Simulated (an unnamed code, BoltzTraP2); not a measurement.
# RbTlI2 (invented, alpha-NaFeO2 type): band edges against volume, part 2 of 4

Aim: follow the gap, extrema and masses of RbTlI2 (invented, alpha-NaFeO2 type) with volume. The cell was relaxed beforehand at this level; its volume lies 12.6 % under that of the starting entry.

unnamed code; DFT PBEsol, scalar-relativistic, plane waves, PAW.

So far, gap on the ground-state mesh (eV): step 2 (tighter thresholds) 2.92; step 3 (curvature at the band edges) 2.92.

## 4. Another volume, V/V0 1.06

The geometry is relaxed under the constraints or the target pressure that the input names.

The next volume of the series.

The cell differs from the one that the last finished run ended in (a 8.698 → 8.869 Å, b 8.698 → 8.869 Å, c 8.698 → 8.869 Å).

The input, input.yaml:

```yaml
crystal:
  lattice:
    - [2.5555721984, 1.4754602967, 8.3634884238]
    - [-2.5555721984, 1.4754602967, 8.3634884238]
    - [0.0, -2.9509205933, 8.3634884238]
  atoms:
    - { symbol: Rb, position: [1.0, 0.0, 0.0] }
    - { symbol: Tl, position: [0.5, 0.5, 0.5] }
    - { symbol: I, position: [0.2451592412, 0.2451592412, 0.2451592412] }
    - { symbol: I, position: [0.7548407588, 0.7548407588, 0.7548407588] }
kpoints:
  mp_grid: { grid: [6, 6, 6] }
hamiltonian:
  xc: pbesol
scf:
  occupations: { method: gaussian, width: 0.02 }
output:
  forces: true
  stress: true
  eigenvalues: true
relax:
  adjacent_minimum: "off"
  f_tol: 0.001
  max_steps: 60
  cell: { stress_tol: 0.02, fix: [volume] }
```

Command:

```
$ dft run input.yaml --threads 4 --pin off --max-ram 8192MiB --backend cpu --events-out ev --progress --plain --runs-dir out
```

Numbers of over 12 decimals in the logs are rounded to 6 here.

What it wrote:

```text
[...]
Crystal: 4 atoms, lattice volume = 189.214 Å³
Basis set: ecut = 420 eV, 3687 PW (Γ), FFT grids on a1−a3, a2−a3, a3, exchange–correlation on 72×72×120 points (8 copies of the dense FFT grid, shifted against one another)
Bands: 34, of which v1, the nominal top of the filled ones, is band 28 counted from 1 (27 counted from 0)
Symmetry: 12 space group operations
[...]
--- Relaxed structure (3 steps of the walk, 3 accepted, 1 SCFs on fresh bases) ---
[...]
cell:  # Å, volume = 189.2145 Å³
    - [2.556139, 1.475788, 8.359778]
    - [-2.556139, 1.475788, 8.359778]
    - [0, -2.951575, 8.359778]
  atoms:
    - { symbol: Rb, position: [1.0, 0.0, 0.0] }
    - { symbol: Tl, position: [0.5, 0.5, 0.500000] }
    - { symbol: I, position: [0.244705, 0.244705, 0.244705] }
    - { symbol: I, position: [0.755295, 0.755295, 0.755295] }
[key lines of the parts left out:]
SCF converged after 7 iterations
Free energy (F): -29381.321594 eV
Fermi energy:    4.452440 eV
P = ⅓ Tr σ = -0.7144 GPa (-7.144 kbar)
```

Run time: 10 s. Hardware: 4 threads of Arm Neoverse V2, shared host; peak memory 0.68 GiB.

Step by step:

| step | energy less that of the first step (eV) | largest force component (eV/Å) | pressure (GPa) | volume (Å³) |
| --- | --- | --- | --- | --- |
| 1 | 0.0000 | 0.0202 | -0.72 | 189.21 |
| 2 | -0.0002 | 0.0087 | -0.72 | 189.21 |
| 3 | -0.0002 | 0.0001 | -0.71 | 189.21 |
| 4* | -0.0002 | 0.0002 | -0.71 | 189.21 |

Relaxation steps marked * repeat the geometry before them on a plane-wave basis chosen anew for their cell, so energy and pressure can jump there.

The run keeps the 12 symmetry operations that it works with, so distortions that break them were not tested.

| conventional cell, symmetrised | before | after | change |
| --- | --- | --- | --- |
| a (Å) | 5.111 | 5.112 | +0.0 % |
| b (Å) | 5.111 | 5.112 | +0.0 % |
| c (Å) | 25.090 | 25.079 | -0.0 % |
| volume (Å³/atom) | 47.30 | 47.30 | +0.0 % |

The atoms that moved most (Å, as changes of fractional coordinates times the final cell):

| atom | dx | dy | dz | length |
| --- | --- | --- | --- | --- |
| I3 | 0.000 | 0.000 | -0.011 | 0.011 |
| I4 | 0.000 | 0.000 | 0.011 | 0.011 |

The relaxed structure:

```cif
data_structure
_symmetry_space_group_name_H-M 'P 1'
_symmetry_Int_Tables_number 1
_cell_length_a 8.8655
_cell_length_b 8.8655
_cell_length_c 8.8655
_cell_angle_alpha 33.515
_cell_angle_beta 33.515
_cell_angle_gamma 33.515
_cell_volume 189.21
loop_
_atom_site_label
_atom_site_type_symbol
_atom_site_fract_x
_atom_site_fract_y
_atom_site_fract_z
_atom_site_occupancy
Rb1 Rb 0.00000 0.00000 0.00000 1
Tl2 Tl 0.50000 0.50000 0.50000 1
I3 I 0.24471 0.24471 0.24471 1
I4 I 0.75529 0.75529 0.75529 1
```

The cell grew by 0.0 % in volume. First to last step the energy falls by 0.000 eV, across changes of basis; the largest move, 0.011 Å, is that of I3 and 1 other atom alike.

## 5. Band mesh and path, V/V0 1.06

Transport needs the bands over the whole zone. They are solved at fixed density on 12×12×12 points, with empty bands.

The input, input.yaml:

```yaml
crystal:
  lattice:
    - [2.5561392124, 1.4757876624, 8.3597783842]
    - [-2.5561392124, 1.4757876624, 8.3597783842]
    - [0.0, -2.9515753247, 8.3597783842]
  atoms:
    - { symbol: Rb, position: [1.0, 0.0, 0.0] }
    - { symbol: Tl, position: [0.5, 0.5, 0.5] }
    - { symbol: I, position: [0.2447050613, 0.2447050613, 0.2447050613] }
    - { symbol: I, position: [0.7552949387, 0.7552949387, 0.7552949387] }
kpoints:
  mp_grid: { grid: [6, 6, 6] }
  band_path:
    path:
      - [[0.0, 0.0, 0.0], [0.5, 0.5, 0.5], [0.81255709, 0.18744291, 0.5]]
      - [[0.5, -0.18744291, 0.18744291], [0.5, 0.0, 0.0], [0.0, 0.0, 0.0], [0.34372145, -0.34372145, 0.0]]
      - [[0.65627855, 0.0, 0.34372145], [0.5, 0.0, 0.5], [0.0, 0.0, 0.0]]
    npoints: 8
hamiltonian:
  xc: pbesol
scf:
  occupations: { method: gaussian, width: 0.01 }
  n_extra_bands: 10
output:
  eigenvalues: true
  boltztrap: { nscf_kmesh: [12, 12, 12] }
checkpoint:
  read: start.run
  write: ck
  compress: false
  write_wavefunctions: false
  write_every: 100000
```

What it wrote:

```text
[...]
Crystal: 4 atoms, lattice volume = 189.214 Å³
Basis set: ecut = 420 eV, 3687 PW (Γ), FFT grids on a1−a3, a2−a3, a3
Bands: 38, of which v1, the nominal top of the filled ones, is band 28 counted from 1 (27 counted from 0)
Symmetry: 12 space group operations
[...]
k-points: 32 of 216
[...]
SCF iter   3: F=-29381.321609 eV  HF=-29381.321609 eV  |F-HF|=1.27e-10  |Δ(HF+E_count)|=  1.35e-10  Δρ=5.36e-7  dr2=3.26e-10  ethr=1.50e-12  ⟨swp⟩=1.0  Hψ=2562  notcnv=0
SCF 1 converged in 3 iterations: F = -29381.321609 eV  dr2 = 3.26e-10
[...]
SCF converged after 3 iterations
Free energy (F): -29381.321609 eV
[...]
Internal energy: -29381.321609 eV  (E = F + TS)
E sigma→0 (E₀):  -29381.321609 eV
Fermi energy:    4.452451 eV
[...]
--- Band table (eV; the first three rows and the last of 32) ---
  k-point 0: bands = [... 24 lower, 2.3534, 2.4207, 2.4207, 2.4808, 6.2411, 7.4961, 7.4961, 7.8080, ... 6 higher]
  k-point 1: bands = [... 24 lower, 2.1968, 2.4418, 2.4540, 2.8883, 6.5878, 6.8677, 7.5859, 8.5556, ... 6 higher]
  k-point 2: bands = [... 24 lower, 1.9935, 2.2990, 2.4348, 2.9072, 6.6767, 7.5954, 7.7200, 8.5002, ... 6 higher]
  k-point 31: bands = [... 24 lower, 2.2854, 2.4918, 2.4918, 2.9647, 5.9402, 7.3508, 7.3508, 8.4165, ... 6 higher]
```

Run time: 15 s. Hardware: 4 threads; peak memory 0.94 GiB; 59 s of CPU time.

Electronic bands along the path, in eV, zero at the Fermi level of the run; v1 is the highest filled band, c1 the lowest empty one:

| point | v4 | v3 | v2 | v1 | c1 | c2 | c3 | c4 |
| --- | --- | --- | --- | --- | --- | --- | --- | --- |
| Γ | -2.10 | -2.03 | -2.03 | -1.97 | 1.79 | 3.04 | 3.04 | 3.36 |
| T | -2.17 | -1.96 | -1.96 | -1.49 | 1.49 | 2.90 | 2.90 | 3.96 |
| H2 | -2.74 | -2.19 | -2.11 | -1.51 | 2.76 | 2.94 | 3.35 | 4.31 |
| jump to H0 | -2.74 | -2.19 | -2.11 | -1.51 | 2.76 | 2.94 | 3.35 | 4.31 |
| L | -2.55 | -2.19 | -2.04 | -1.57 | 2.25 | 3.30 | 3.31 | 4.01 |
| Γ | -2.10 | -2.03 | -2.03 | -1.97 | 1.79 | 3.04 | 3.04 | 3.36 |
| S0 | -2.75 | -2.20 | -2.12 | -1.51 | 2.81 | 2.92 | 3.38 | 4.31 |
| jump to S2 | -2.75 | -2.20 | -2.12 | -1.51 | 2.81 | 2.92 | 3.38 | 4.31 |
| F | -2.43 | -2.12 | -2.10 | -1.92 | 2.12 | 3.23 | 3.34 | 3.43 |
| Γ | -2.10 | -2.03 | -2.03 | -1.97 | 1.79 | 3.04 | 3.04 | 3.36 |

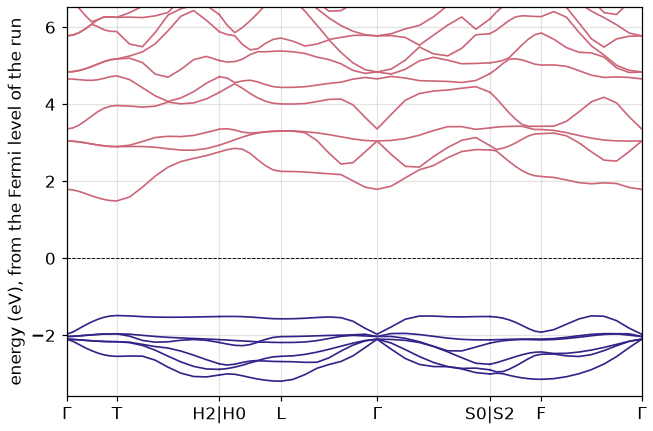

Electronic bands along the path; lines of filled and empty bands in two colours.

On this path the gap is direct, 2.98 eV, with the valence top at T and the conduction bottom at T.

## 6. Effective masses, V/V0 1.06

input.yaml, the sections that differ from step 5:

```yaml
kpoints:
  mp_grid: { grid: [6, 6, 6] }
output:
  eigenvalues: true
  eigenstates:
    kpoints:
      - [-0.5, -0.5, -0.5]
      - [-0.496745422, -0.503254578, -0.5]
      - [-0.498120969, -0.498120969, -0.503758062]
      - [-0.489356, -0.489356, -0.489356]
      - [-0.49636999, -0.500972658, -0.502657351]
      - [-0.499027342, -0.50363001, -0.497342649]
      - [-0.490172221, -0.494774889, -0.492473555]
      - [-0.505225111, -0.509827779, -0.507526445]
      [... 151 more points cut here ...]
# crystal, hamiltonian, scf, checkpoint: as in step 5
```

What it wrote:

```text
[...]
Crystal: 4 atoms, lattice volume = 189.214 Å³
Basis set: ecut = 420 eV, 3687 PW (Γ), FFT grids on a1−a3, a2−a3, a3
Bands: 38, of which v1, the nominal top of the filled ones, is band 28 counted from 1 (27 counted from 0)
Symmetry: 12 space group operations
[...]
k-points: 32 of 216
[...]
--- Band table (eV; the first three rows and the last of 32) ---
  k-point 0: bands = [... 24 lower, 2.3534, 2.4207, 2.4207, 2.4808, 6.2411, 7.4961, 7.4961, 7.8080, ... 6 higher]
  k-point 1: bands = [... 24 lower, 2.1968, 2.4418, 2.4540, 2.8883, 6.5878, 6.8677, 7.5859, 8.5556, ... 6 higher]
  k-point 2: bands = [... 24 lower, 1.9935, 2.2990, 2.4348, 2.9072, 6.6767, 7.5954, 7.7200, 8.5002, ... 6 higher]
  k-point 31: bands = [... 24 lower, 2.2854, 2.4918, 2.4918, 2.9647, 5.9402, 7.3508, 7.3508, 8.4165, ... 6 higher]
[key lines of the parts left out:]
SCF converged after 3 iterations
Free energy (F): -29381.321609 eV
Fermi energy:    4.452451 eV
```

Wall time 12 s (4 threads); peak memory 0.87 GiB; 47 s of CPU time.

Principal masses from central differences at 0.008 and 0.03 1/Å; none where several bands meet, where no mass tensor could be fitted or where the gap at the point is too small for a parabola. Band extrema:

| band | point | k1 | k2 | k3 | valleys in the zone | degeneracy | E - E_VBM (eV) | direct gap there (eV) | m1 (m_e) | m2 (m_e) | m3 (m_e) | DOS mass of one valley (m_e) | conductivity mass (m_e) | non-parabolicity (1/eV) |
| --- | --- | --- | --- | --- | --- | --- | --- | --- | --- | --- | --- | --- | --- | --- |
| conduction | T | -0.5 | -0.5 | -0.5 | 1 | 1 | 2.974 | 2.976 | 0.326 | 0.326 | 0.88 | 0.454 | 0.413 | - |
| valence | T | -0.5 | -0.5 | -0.5 | 1 | 1 | -0.0012 | 2.976 | 0.757 | 3.38 | 3.38 | 2.05 | 1.57 | - |
| valence | (0.01,-0.22,-0.22) | 0.0113 | -0.2158 | -0.2158 | 6 | 1 | 0 | 3.429 | 0.662 | 3.38 | 8.28 | 2.64 | 1.56 | - |

At V/V0 = 1.06 the gap is 2.97 eV, from k = (0.01, -0.22, -0.22) to T, against 2.92 eV (T to T) at 1.

## 7. Another volume, V/V0 1.03

The next volume of the series.

The cell differs from the one that the last finished run ended in (a 8.866 → 8.784 Å, b 8.866 → 8.784 Å, c 8.866 → 8.784 Å).

The input, input.yaml:

```yaml
crystal:
  lattice:
    - [2.5312319366, 1.46140744, 8.283831313]
    - [-2.5312319366, 1.46140744, 8.283831313]
    - [0.0, -2.9228148799, 8.283831313]
  atoms:
    - { symbol: Rb, position: [1.0, 0.0, 0.0] }
    - { symbol: Tl, position: [0.5, 0.5, 0.5] }
    - { symbol: I, position: [0.2451592412, 0.2451592412, 0.2451592412] }
    - { symbol: I, position: [0.7548407588, 0.7548407588, 0.7548407588] }
kpoints:
  mp_grid: { grid: [6, 6, 6] }
hamiltonian:
  xc: pbesol
scf:
  occupations: { method: gaussian, width: 0.02 }
output:
  forces: true
  stress: true
  eigenvalues: true
relax:
  adjacent_minimum: "off"
  f_tol: 0.001
  max_steps: 60
  cell: { stress_tol: 0.02, fix: [volume] }
```

What it wrote:

```text
[...]
Crystal: 4 atoms, lattice volume = 183.859 Å³
Basis set: ecut = 420 eV, 3609 PW (Γ), FFT grids on a1−a3, a2−a3, a3, exchange–correlation on 72×72×120 points (8 copies of the dense FFT grid, shifted against one another)
Bands: 34, of which v1, the nominal top of the filled ones, is band 28 counted from 1 (27 counted from 0)
Symmetry: 12 space group operations
[...]
--- Relaxed structure (3 steps of the walk, 3 accepted, 1 SCFs on fresh bases) ---
[...]
cell:  # Å, volume = 183.8594 Å³
    - [2.531381, 1.461493, 8.282859]
    - [-2.531381, 1.461493, 8.282859]
    - [0, -2.922986, 8.282859]
  atoms:
    - { symbol: Rb, position: [1.0, 5.551115123125783e-17, 0.0] }
    - { symbol: Tl, position: [0.5, 0.5, 0.500000] }
    - { symbol: I, position: [0.244933, 0.244933, 0.244933] }
    - { symbol: I, position: [0.755067, 0.755067, 0.755067] }
[key lines of the parts left out:]
SCF converged after 5 iterations
Free energy (F): -29381.340203 eV
Fermi energy:    4.731186 eV
P = ⅓ Tr σ = -0.3896 GPa (-3.896 kbar)
```

Run time: 9.7 s. Hardware: 4 threads; peak memory 0.67 GiB.

Step by step:

| step | energy less that of the first step (eV) | largest force component (eV/Å) | pressure (GPa) | volume (Å³) |
| --- | --- | --- | --- | --- |
| 1 | 0.0000 | 0.0109 | -0.39 | 183.86 |
| 2 | -0.0001 | 0.0042 | -0.39 | 183.86 |
| 3 | -0.0001 | 0.0001 | -0.39 | 183.86 |
| 4* | -0.0001 | 0.0001 | -0.39 | 183.86 |

Relaxation steps marked * repeat the geometry before them on a plane-wave basis chosen anew for their cell, so energy and pressure can jump there.

The run keeps the 12 symmetry operations that it works with, so distortions that break them were not tested.

| conventional cell, symmetrised | before | after | change |
| --- | --- | --- | --- |
| a (Å) | 5.062 | 5.063 | +0.0 % |
| b (Å) | 5.062 | 5.063 | +0.0 % |
| c (Å) | 24.851 | 24.849 | -0.0 % |
| volume (Å³/atom) | 45.96 | 45.96 | +0.0 % |

The relaxed structure:

```xyz
4
Lattice="2.5314 1.4615 8.2829 -2.5314 1.4615 8.2829 0.0000 -2.9230 8.2829" Properties=species:S:1:pos:R:3 pbc="T T T"
Rb    2.5314    1.4615    8.2829
Tl    0.0000    0.0000   12.4243
I     0.0000    0.0000    6.0862
I     0.0000    0.0000   18.7623
```

The cell grew by 0.0 % in volume. First to last step the energy falls by 0.000 eV, across changes of basis; the largest move, 0.006 Å, is that of I3 and 1 other atom alike.

## 8. Bands over the whole zone, V/V0 1.03

The input, input.yaml:

```yaml
crystal:
  lattice:
    - [2.5313805564, 1.4614932457, 8.2828586381]
    - [-2.5313805564, 1.4614932457, 8.2828586381]
    - [0.0, -2.9229864913, 8.2828586381]
  atoms:
    - { symbol: Rb, position: [1.0, 0.0, 0.0] }
    - { symbol: Tl, position: [0.5, 0.5, 0.5] }
    - { symbol: I, position: [0.2449332396, 0.2449332396, 0.2449332396] }
    - { symbol: I, position: [0.7550667604, 0.7550667604, 0.7550667604] }
kpoints:
  mp_grid: { grid: [6, 6, 6] }
  band_path:
    path:
      - [[0.0, 0.0, 0.0], [0.5, 0.5, 0.5], [0.81257742, 0.18742258, 0.5]]
      - [[0.5, -0.18742258, 0.18742258], [0.5, 0.0, 0.0], [0.0, 0.0, 0.0], [0.34371129, -0.34371129, 0.0]]
      - [[0.65628871, 0.0, 0.34371129], [0.5, 0.0, 0.5], [0.0, 0.0, 0.0]]
    npoints: 8
hamiltonian:
  xc: pbesol
scf:
  occupations: { method: gaussian, width: 0.01 }
  n_extra_bands: 10
output:
  eigenvalues: true
  boltztrap: { nscf_kmesh: [12, 12, 12] }
checkpoint:
  read: start.run
  write: ck
  compress: false
  write_wavefunctions: false
  write_every: 100000
```

What it wrote:

```text
[...]
Crystal: 4 atoms, lattice volume = 183.859 Å³
Basis set: ecut = 420 eV, 3609 PW (Γ), FFT grids on a1−a3, a2−a3, a3
Bands: 38, of which v1, the nominal top of the filled ones, is band 28 counted from 1 (27 counted from 0)
Symmetry: 12 space group operations
[...]
k-points: 32 of 216
[...]
--- Band table (eV; the first three rows and the last of 32) ---
  k-point 0: bands = [... 24 lower, 2.6099, 2.6487, 2.6487, 2.7082, 6.5054, 7.7856, 7.7856, 8.1681, ... 6 higher]
  k-point 1: bands = [... 24 lower, 2.4113, 2.6700, 2.6841, 3.1638, 6.8626, 7.1571, 7.8771, 8.8745, ... 6 higher]
  k-point 2: bands = [... 24 lower, 2.1974, 2.5175, 2.6655, 3.1862, 6.9529, 7.9077, 8.0132, 8.7636, ... 6 higher]
  k-point 31: bands = [... 24 lower, 2.5013, 2.7272, 2.7272, 3.2556, 6.2068, 7.6250, 7.6250, 8.7097, ... 6 higher]
[key lines of the parts left out:]
SCF converged after 3 iterations
Free energy (F): -29381.340216 eV
Fermi energy:    4.731195 eV
```

The job ended after 15 s (4 threads; peak memory 0.92 GiB).

## 9. Effective masses, V/V0 1.03

input.yaml, the sections that differ from step 8:

```yaml
kpoints:
  mp_grid: { grid: [6, 6, 6] }
output:
  eigenvalues: true
  eigenstates:
    kpoints:
      - [-0.5, -0.5, -0.5]
      - [-0.496776946, -0.503223054, -0.5]
      - [-0.498139169, -0.498139169, -0.503721662]
      - [-0.489453937, -0.489453937, -0.489453937]
      - [-0.496405151, -0.500963237, -0.502631612]
      - [-0.499036763, -0.503594849, -0.497368388]
      - [-0.490263764, -0.49482185, -0.492542807]
      - [-0.50517815, -0.509736236, -0.507457193]
      [... 151 more points cut here ...]
# crystal, hamiltonian, scf, checkpoint: as in step 8
```

What it wrote:

```text
[...]
Crystal: 4 atoms, lattice volume = 183.859 Å³
Basis set: ecut = 420 eV, 3609 PW (Γ), FFT grids on a1−a3, a2−a3, a3
Bands: 38, of which v1, the nominal top of the filled ones, is band 28 counted from 1 (27 counted from 0)
Symmetry: 12 space group operations
[...]
k-points: 32 of 216
[...]
--- Band table (eV; the first three rows and the last of 32) ---
  k-point 0: bands = [... 24 lower, 2.6099, 2.6487, 2.6487, 2.7082, 6.5054, 7.7856, 7.7856, 8.1681, ... 6 higher]
  k-point 1: bands = [... 24 lower, 2.4113, 2.6700, 2.6841, 3.1638, 6.8626, 7.1571, 7.8771, 8.8745, ... 6 higher]
  k-point 2: bands = [... 24 lower, 2.1974, 2.5175, 2.6655, 3.1862, 6.9529, 7.9077, 8.0132, 8.7636, ... 6 higher]
  k-point 31: bands = [... 24 lower, 2.5013, 2.7272, 2.7272, 3.2556, 6.2068, 7.6250, 7.6250, 8.7097, ... 6 higher]
[key lines of the parts left out:]
SCF converged after 3 iterations
Free energy (F): -29381.340216 eV
Fermi energy:    4.731195 eV
```

It took 12 s on 4 threads; peak memory 0.86 GiB.

Principal masses from central differences at 0.008 and 0.03 1/Å; none where several bands meet, where no mass tensor could be fitted or where the gap at the point is too small for a parabola. Band extrema:

| band | point | k1 | k2 | k3 | valleys in the zone | degeneracy | E - E_VBM (eV) | direct gap there (eV) | m1 (m_e) | m2 (m_e) | m3 (m_e) | DOS mass of one valley (m_e) | conductivity mass (m_e) | non-parabolicity (1/eV) |
| --- | --- | --- | --- | --- | --- | --- | --- | --- | --- | --- | --- | --- | --- | --- |
| conduction | T | -0.5 | -0.5 | -0.5 | 1 | 1 | 2.951 | 2.951 | 0.316 | 0.316 | 0.885 | 0.445 | 0.402 | - |
| valence | T | -0.5 | -0.5 | -0.5 | 1 | 1 | 0 | 2.951 | 0.7 | 2.68 | 2.68 | 1.71 | 1.38 | - |
| valence | (0.01,-0.22,-0.22) | 0.0052 | -0.2208 | -0.2208 | 6 | 1 | -0.0063 | 3.416 | 0.624 | 3.19 | 5.77 | 2.26 | 1.44 | - |

At V/V0 = 1.03 the gap is 2.95 eV, from T to T, against 2.97 eV (k = (0.01, -0.22, -0.22) to T) at 1.06.

(Continued in part 3 of 4.)

[Launcher and loader lines and one remark on files are left out of these logs.]

[Logs are printed without paths, hosts, clocks, repeated set-up lines and the standing remarks that a program may print on its own settings, such as how far it seeks lower states.]

[Hosts, paths, dates, database ids (printed as entryN), source tags and the programs' standing remarks are cut or masked in the printed files.]
